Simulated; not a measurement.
# Molecular dynamics, with input and output: Cu$_{16}$B (part 1 of 3)

Cu$_{16}$B (slab, 17 atoms in the cell), computed with DFT PBE-D3(BJ), scalar-relativistic, plane waves, PAW, PAW set soft_1, no spin polarisation.

The input holds or restrains some coordinates. It belongs to a series of runs on one base structure; here: dynamics from the last frame of the run before.

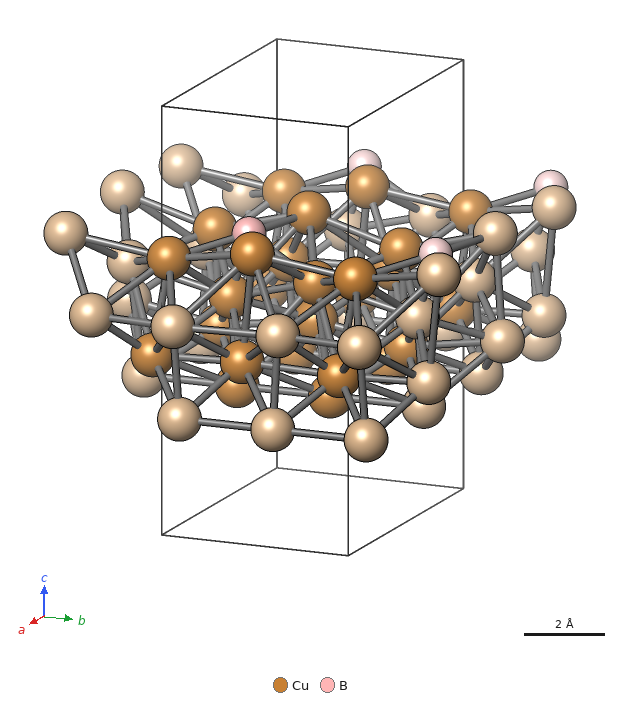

Fig. 1: The input geometry (ball-and-stick view of the cell of the calculation, with the vacuum cut short, seen slightly off an axis; neighbours outside the cell are drawn fainter). An atom can appear more than once, as a periodic image.

Summary:

```csv
quantity,value
outcome,finished
mean temperature over the second half,1113 K
trajectory,"190 steps, 190 fs"
ensemble,nvt_nose_hoover
temperature in the input,1400.0 K
time step,1 fs
electrons treated,307
potential energy (free energy of the electrons) (last step),−106154.0669 eV
Fermi energy (last step),2.841 eV
"largest force (length of the vector) (last step), held atoms and coordinates included",2.054 eV/Å
hardware,"4 threads of Intel Xeon @ 2.50GHz (Skylake/Cascade Lake), 12 GiB of memory available, shared host"
wall time,24 min (CPU time 73 min)
peak memory,2 GiB
```

So short a trajectory is not equilibrated.

Input file:
```yaml
crystal:
  lattice:
    - [7.22, 0.0, 0.0]
    - [0.0, 5.105311, 0.0]
    - [0.0, 0.0, 14.828983]
  atoms:
    - { symbol: Cu, position: [0.25, 0.25, 0.0674355] }
    - { symbol: Cu, position: [0.75, 0.25, 0.0674355] }
    - { symbol: Cu, position: [0.25, 0.75, 0.0674355] }
    - { symbol: Cu, position: [0.75, 0.75, 0.0674355] }
    - { symbol: Cu, position: [-0.00643221, -0.05180975, 0.13890375] }
    - { symbol: Cu, position: [0.49802407, 0.00078527, 0.13413478] }
    - { symbol: Cu, position: [-0.01001779, 0.42554076, 0.14372341] }
    - { symbol: Cu, position: [0.50176045, 0.51897057, 0.16245903] }
    - { symbol: Cu, position: [0.25821608, 0.21936288, 0.22908111] }
    - { symbol: Cu, position: [0.72595103, 0.20191269, 0.21884577] }
    - { symbol: Cu, position: [0.23405006, 0.76764211, 0.23015718] }
    - { symbol: Cu, position: [0.74373655, 0.66630903, 0.2621064] }
    - { symbol: Cu, position: [-0.01325689, 0.03096816, 0.31012683] }
    - { symbol: Cu, position: [0.49094041, -0.02817543, 0.30092978] }
    - { symbol: Cu, position: [0.03347605, 0.50679184, 0.34038405] }
    - { symbol: Cu, position: [0.47658075, 0.46546718, 0.34549096] }
    - { symbol: B, position: [0.7838848, 0.3349794, 0.34038359] }
basis:
  ecutwfc: 420.0
kpoints:
  mp_grid: { grid: [2, 3, 1] }
hamiltonian:
  xc: pbe
  dispersion: d3bj
  pseudopotentials: { kind: paw, paw: { folder: soft_1 } }
scf:
  occupations: { method: fermi_dirac, width: 0.05 }
  lower_state_search: "off"
md:
  timestep: 1
  n_steps: 190
  ensemble: nvt_nose_hoover
  temperature: 1400.0
  initial_velocities: maxwell_boltzmann
  seed: 914133
  nose_hoover: { tau: 200.0, chain_length: 3 }
  constraints: [{ sites: [0, 1, 2, 3] }]
```

Command:
```bash
dft run input.yaml --threads 4 --pin off --max-ram 10240MiB --backend cpu --events-out ev --progress --plain --runs-dir out
```

Output:
```
Warning: md: disabling space-group detection — thermal motion breaks the input geometry's symmetry, so no spatial operation reduces the k-mesh or symmetrises the density; time reversal is kept, so that k and −k are solved as one point where they differ and the mesh holds both, and exact exchange and, on two spinor components, a DFT+U term hold to it where the run has them: on two components no moment then forms, and a state that bears one, which a typed moment (crystal.atoms[].spin; refused beside efield: under a hybrid functional) reaches, can lie lower, under hf by electronvolts; crystal.symmetry.detect: false (a key that needs symmetry detection or time reversal refuses this as the deck is read) with time_reversal: false beside it drops time reversal too
Engine: dft, x86_64-unknown-linux-gnu
Pseudopotentials: kind: paw
Pseudopotential: Cu, paw, valence charge 19, recommended cutoff 420 eV (normal), [file]
Pseudopotential: B, paw, valence charge 3, recommended cutoff 420 eV (normal), [file]
Functional definition: PBE
  parameter kappa = 0.804
  parameter beta = 0.06672455060314922
  exchange = pbe_x(kappa = kappa, mu = beta*pi^2/3)
  correlation = pbe_c(beta = beta)
Crystal: 17 atoms, lattice volume = 546.601 Å³
Basis set: ecut = 420 eV, 10705 PW (Γ), exchange–correlation on 100×72×200 points (8 copies of the dense FFT grid, shifted against one another)
Bands: 185, of which v1, the nominal top of the filled ones, is band 154 counted from 1 (153 counted from 0)
Symmetry: 1 space group operations
k-points: 4 of 6 (time reversal used)
Non-local potential: Cu, projectors of the file, l = 0: 3, l = 1: 2, l = 2: 3, l = 3: 1
Non-local potential: B, projectors of the file, l = 0: 2, l = 1: 2, l = 2: 1
PAW form: soft (Blöchl's): semilocal exchange-correlation on the pseudo side does not see the compensation charge
PAW one-centre angular grid: Cu, 590 points (default); XC on 64 Gauss nodes
PAW one-centre angular grid: B, 110 points (default); XC on 64 Gauss nodes
Initial density: superposition of atomic densities (neutral atoms: chi_scale 0, normalization atom)
Initial wavefunctions: pseudopotential atomic-orbital guess
Functional: x = pbe(κ = 0.804, μ = 0.2195149727645171), c = pbe(β = 0.06672455060314922)
SCF iter   1: F=—  HF=-106169.527489 eV  |F-HF|=—  |Δ(HF+E_count)|=         —  Δρ=1.54e-1  dr2=9.00e1  ethr=3.10e-3  ⟨swp⟩=6.8  Hψ=2992  notcnv=0  defer=43
preconditioner: auto → LDOS  [metal: Δε(μ)=0.078 eV  Ē_g=6.927 eV  σ=0.050 eV  W_gap=0.33  n_scr=130 (ndim 8)  ℏωp=21.2 eV  f_vac=0.560  D(μ)=8.13/eV (n_scr^D=42)  β→1.0]
SCF iter   2: F=—  HF=-106233.282269 eV  |F-HF|=—  |Δ(HF+E_count)|=    6.38e1  Δρ=2.82e-1  dr2=2.38e2  ethr=3.10e-3  ⟨swp⟩=4.0  Hψ=2242  notcnv=0  defer=82  recentre
SCF iter   3: F=—  HF=-106156.058438 eV  |F-HF|=—  |Δ(HF+E_count)|=    7.72e1  Δρ=4.76e-2  dr2=8.63e0  ethr=3.10e-3  ⟨swp⟩=4.0  Hψ=2004  notcnv=0  defer=88
SCF iter   4: F=—  HF=-106154.841559 eV  |F-HF|=—  |Δ(HF+E_count)|=    1.22e0  Δρ=2.14e-2  dr2=1.58e0  ethr=2.81e-3  ⟨swp⟩=2.2  Hψ=1237  notcnv=0  defer=83
SCF iter   5: F=—  HF=-106154.630474 eV  |F-HF|=—  |Δ(HF+E_count)|=   2.11e-1  Δρ=5.10e-3  dr2=7.92e-2  ethr=5.14e-4  ⟨swp⟩=2.2  Hψ=1207  notcnv=0  defer=83
SCF iter   6: F=—  HF=-106154.654570 eV  |F-HF|=—  |Δ(HF+E_count)|=   2.41e-2  Δρ=2.86e-3  dr2=2.87e-2  ethr=2.58e-5  ⟨swp⟩=2.0  Hψ=1054  notcnv=0  defer=83
SCF iter   7: F=—  HF=-106154.660819 eV  |F-HF|=—  |Δ(HF+E_count)|=   6.25e-3  Δρ=1.01e-3  dr2=4.65e-3  ethr=9.34e-6  ⟨swp⟩=2.0  Hψ=1053  notcnv=0  defer=83
SCF iter   8: F=—  HF=-106154.661446 eV  |F-HF|=—  |Δ(HF+E_count)|=   6.27e-4  Δρ=4.39e-4  dr2=9.55e-4  ethr=1.51e-6  ⟨swp⟩=2.0  Hψ=1017  notcnv=0  defer=83
SCF iter   9: F=—  HF=-106154.661641 eV  |F-HF|=—  |Δ(HF+E_count)|=   1.96e-4  Δρ=2.70e-4  dr2=3.56e-4  ethr=3.11e-7  ⟨swp⟩=2.0  Hψ=1018  notcnv=0  defer=83
SCF iter  10: F=—  HF=-106154.661645 eV  |F-HF|=—  |Δ(HF+E_count)|=   3.18e-6  Δρ=1.20e-4  dr2=7.20e-5  ethr=1.16e-7  ⟨swp⟩=2.0  Hψ=977  notcnv=0  defer=83
SCF iter  11: F=—  HF=-106154.661666 eV  |F-HF|=—  |Δ(HF+E_count)|=   2.19e-5  Δρ=3.68e-5  dr2=6.19e-6  ethr=2.35e-8  ⟨swp⟩=2.0  Hψ=1016  notcnv=0  defer=83
SCF iter  12: F=—  HF=-106154.661229 eV  |F-HF|=—  |Δ(HF+E_count)|=   4.37e-4  Δρ=2.44e-5  dr2=2.46e-6  ethr=2.02e-9  ⟨swp⟩=2.0  Hψ=1029  notcnv=0  defer=83
SCF iter  13: F=—  HF=-106154.661231 eV  |F-HF|=—  |Δ(HF+E_count)|=   1.48e-6  Δρ=1.56e-5  dr2=8.96e-7  ethr=8.02e-10  ⟨swp⟩=2.0  Hψ=1009  notcnv=0  defer=83
SCF iter  14: F=—  HF=-106154.661230 eV  |F-HF|=—  |Δ(HF+E_count)|=   1.40e-7  Δρ=6.39e-6  dr2=1.79e-7  ethr=2.92e-10  ⟨swp⟩=2.8  Hψ=1013  notcnv=0  defer=83
SCF iter  15: F=—  HF=-106154.661230 eV  |F-HF|=—  |Δ(HF+E_count)|=   3.00e-8  Δρ=2.20e-6  dr2=2.47e-8  ethr=5.82e-11  ⟨swp⟩=2.8  Hψ=1007  notcnv=0  defer=83
SCF iter  16: F=-106154.661231 eV  HF=-106154.661231 eV  |F-HF|=4.65e-8  |Δ(HF+E_count)|=   6.48e-8  Δρ=1.83e-6  dr2=1.21e-8  ethr=5.54e-12  ⟨swp⟩=5.0  Hψ=2341  notcnv=0
SCF 1 converged in 16 iterations: F = -106154.661231 eV  dr2 = 1.21e-8
  greatest PAW one-centre occupation: 1.000 electrons in one spin orbital (limit 2), on the Cu atom at site 15 (counted from 0), in its partial waves of l = 0
md step     0: t =     0.00 fs  T =  1400.0 K  F+E_penalty+E_count = -106154.66123057 eV  E_kin = 2.352532 eV  conserved = -106152.30869859 eV  (16 SCF iters)
Initial density: handed on by an earlier stage of this run
Initial wavefunctions: those handed on with the density
iter 1 solved again at ethr=8.31e-7 eV; its pass at ethr=3.10e-3 eV (dr2=2.55e-3 eV) is discarded
SCF iter   1: F=—  HF=-106154.698295 eV  |F-HF|=—  |Δ(HF+E_count)|=         —  Δρ=9.32e-4  dr2=2.57e-3  ethr=8.31e-7  ⟨swp⟩=5.0  Hψ=3774  notcnv=0
preconditioner: auto → LDOS  [insulator: Δε(μ)=0.261 eV  Ē_g=7.698 eV  σ=0.050 eV  W_gap=0.72  n_scr=130 (ndim 8)  ℏωp=21.2 eV  f_vac=0.561  D(μ)=5.93/eV (n_scr^D=22)  ε∞_Penn≈8.6  β→1.0]
SCF iter   2: F=—  HF=-106154.698063 eV  |F-HF|=—  |Δ(HF+E_count)|=   2.33e-4  Δρ=1.01e-3  dr2=3.45e-3  ethr=8.31e-7  ⟨swp⟩=2.0  Hψ=1421  notcnv=0
SCF iter   3: F=—  HF=-106154.697714 eV  |F-HF|=—  |Δ(HF+E_count)|=   3.48e-4  Δρ=6.60e-4  dr2=1.47e-3  ethr=8.31e-7  ⟨swp⟩=2.0  Hψ=1421  notcnv=0
SCF iter   4: F=—  HF=-106154.697510 eV  |F-HF|=—  |Δ(HF+E_count)|=   2.05e-4  Δρ=2.05e-4  dr2=1.47e-4  ethr=4.79e-7  ⟨swp⟩=2.0  Hψ=1091  notcnv=0
SCF iter   5: F=—  HF=-106154.697498 eV  |F-HF|=—  |Δ(HF+E_count)|=   1.19e-5  Δρ=5.83e-5  dr2=1.15e-5  ethr=4.79e-8  ⟨swp⟩=2.0  Hψ=1135  notcnv=0
SCF iter   6: F=—  HF=-106154.697066 eV  |F-HF|=—  |Δ(HF+E_count)|=   4.32e-4  Δρ=1.07e-5  dr2=4.19e-7  ethr=3.73e-9  ⟨swp⟩=2.0  Hψ=1246  notcnv=0
SCF iter   7: F=—  HF=-106154.697066 eV  |F-HF|=—  |Δ(HF+E_count)|=   2.05e-7  Δρ=5.79e-6  dr2=1.37e-7  ethr=1.36e-10  ⟨swp⟩=2.8  Hψ=1419  notcnv=0
SCF iter   8: F=—  HF=-106154.697066 eV  |F-HF|=—  |Δ(HF+E_count)|=   3.19e-8  Δρ=4.57e-6  dr2=8.08e-8  ethr=4.46e-11  ⟨swp⟩=3.0  Hψ=1054  notcnv=0
SCF iter   9: F=-106154.697066 eV  HF=-106154.697066 eV  |F-HF|=3.56e-8  |Δ(HF+E_count)|=   1.12e-8  Δρ=1.41e-6  dr2=1.07e-8  ethr=5.54e-12  ⟨swp⟩=3.2  Hψ=2760  notcnv=0
SCF 2 converged in 9 iterations: F = -106154.697066 eV  dr2 = 1.07e-8
md step     1: t =     1.00 fs  T =  1421.3 K  F+E_penalty+E_count = -106154.69706604 eV  E_kin = 2.388360 eV  conserved = -106152.30870581 eV  (9 SCF iters, 3 dispersion substeps)
[... from here on the SCF iterations and repeated set-up lines of each step are left out, up to the last step ...]
md step     2: t =     2.00 fs  T =  1441.6 K  F+E_penalty+E_count = -106154.73118801 eV  E_kin = 2.422472 eV  conserved = -106152.30871342 eV  (9 SCF iters, 3 dispersion substeps)
md step     3: t =     3.00 fs  T =  1460.8 K  F+E_penalty+E_count = -106154.76346497 eV  E_kin = 2.454736 eV  conserved = -106152.30872096 eV  (10 SCF iters, 3 dispersion substeps)
md step     4: t =     4.00 fs  T =  1478.8 K  F+E_penalty+E_count = -106154.79376584 eV  E_kin = 2.485018 eV  conserved = -106152.30872845 eV  (10 SCF iters, 3 dispersion substeps)
md step     5: t =     5.00 fs  T =  1495.6 K  F+E_penalty+E_count = -106154.82196004 eV  E_kin = 2.513187 eV  conserved = -106152.30873584 eV  (4 SCF iters, 3 dispersion substeps)
md step     6: t =     6.00 fs  T =  1511.0 K  F+E_penalty+E_count = -106154.84791779 eV  E_kin = 2.539110 eV  conserved = -106152.30874309 eV  (3 SCF iters, 3 dispersion substeps)
md step     7: t =     7.00 fs  T =  1525.0 K  F+E_penalty+E_count = -106154.87151083 eV  E_kin = 2.562658 eV  conserved = -106152.30875052 eV  (3 SCF iters, 3 dispersion substeps)
md step     8: t =     8.00 fs  T =  1537.6 K  F+E_penalty+E_count = -106154.89261362 eV  E_kin = 2.583704 eV  conserved = -106152.30875792 eV  (4 SCF iters, 3 dispersion substeps)
md step     9: t =     9.00 fs  T =  1548.5 K  F+E_penalty+E_count = -106154.91110474 eV  E_kin = 2.602126 eV  conserved = -106152.30876487 eV  (3 SCF iters, 3 dispersion substeps)
md step    10: t =    10.00 fs  T =  1557.9 K  F+E_penalty+E_count = -106154.92686873 eV  E_kin = 2.617807 eV  conserved = -106152.30877152 eV  (10 SCF iters, 3 dispersion substeps)
md step    11: t =    11.00 fs  T =  1565.5 K  F+E_penalty+E_count = -106154.93979814 eV  E_kin = 2.630638 eV  conserved = -106152.30877758 eV  (4 SCF iters, 3 dispersion substeps)
md step    12: t =    12.00 fs  T =  1571.4 K  F+E_penalty+E_count = -106154.94979588 eV  E_kin = 2.640523 eV  conserved = -106152.30878272 eV  (4 SCF iters, 3 dispersion substeps)
md step    13: t =    13.00 fs  T =  1575.5 K  F+E_penalty+E_count = -106154.95677786 eV  E_kin = 2.647377 eV  conserved = -106152.30878693 eV  (3 SCF iters, 3 dispersion substeps)
md step    14: t =    14.00 fs  T =  1577.7 K  F+E_penalty+E_count = -106154.96067571 eV  E_kin = 2.651130 eV  conserved = -106152.30879015 eV  (3 SCF iters, 3 dispersion substeps)
md step    15: t =    15.00 fs  T =  1578.1 K  F+E_penalty+E_count = -106154.96143981 eV  E_kin = 2.651734 eV  conserved = -106152.30879220 eV  (3 SCF iters, 3 dispersion substeps)
md step    16: t =    16.00 fs  T =  1576.5 K  F+E_penalty+E_count = -106154.95904239 eV  E_kin = 2.649161 eV  conserved = -106152.30879275 eV  (4 SCF iters, 3 dispersion substeps)
md step    17: t =    17.00 fs  T =  1573.1 K  F+E_penalty+E_count = -106154.95348057 eV  E_kin = 2.643409 eV  conserved = -106152.30879154 eV  (3 SCF iters, 3 dispersion substeps)
md step    18: t =    18.00 fs  T =  1567.8 K  F+E_penalty+E_count = -106154.94477957 eV  E_kin = 2.634503 eV  conserved = -106152.30878848 eV  (3 SCF iters, 3 dispersion substeps)
md step    19: t =    19.00 fs  T =  1560.7 K  F+E_penalty+E_count = -106154.93299554 eV  E_kin = 2.622502 eV  conserved = -106152.30878331 eV  (3 SCF iters, 3 dispersion substeps)
md step    20: t =    20.00 fs  T =  1551.7 K  F+E_penalty+E_count = -106154.91821811 eV  E_kin = 2.607496 eV  conserved = -106152.30877622 eV  (9 SCF iters, 3 dispersion substeps)
md step    21: t =    21.00 fs  T =  1541.1 K  F+E_penalty+E_count = -106154.90057249 eV  E_kin = 2.589610 eV  conserved = -106152.30876687 eV  (4 SCF iters, 3 dispersion substeps)
md step    22: t =    22.00 fs  T =  1528.8 K  F+E_penalty+E_count = -106154.88022064 eV  E_kin = 2.569010 eV  conserved = -106152.30875471 eV  (4 SCF iters, 3 dispersion substeps)
md step    23: t =    23.00 fs  T =  1515.1 K  F+E_penalty+E_count = -106154.85736162 eV  E_kin = 2.545896 eV  conserved = -106152.30874040 eV  (3 SCF iters, 3 dispersion substeps)
md step    24: t =    24.00 fs  T =  1500.0 K  F+E_penalty+E_count = -106154.83223055 eV  E_kin = 2.520503 eV  conserved = -106152.30872409 eV  (3 SCF iters, 3 dispersion substeps)
md step    25: t =    25.00 fs  T =  1483.7 K  F+E_penalty+E_count = -106154.80509618 eV  E_kin = 2.493103 eV  conserved = -106152.30870569 eV  (4 SCF iters, 3 dispersion substeps)
md step    26: t =    26.00 fs  T =  1466.3 K  F+E_penalty+E_count = -106154.77625670 eV  E_kin = 2.463995 eV  conserved = -106152.30868559 eV  (4 SCF iters, 3 dispersion substeps)
md step    27: t =    27.00 fs  T =  1448.2 K  F+E_penalty+E_count = -106154.74603413 eV  E_kin = 2.433503 eV  conserved = -106152.30866433 eV  (3 SCF iters, 3 dispersion substeps)
```
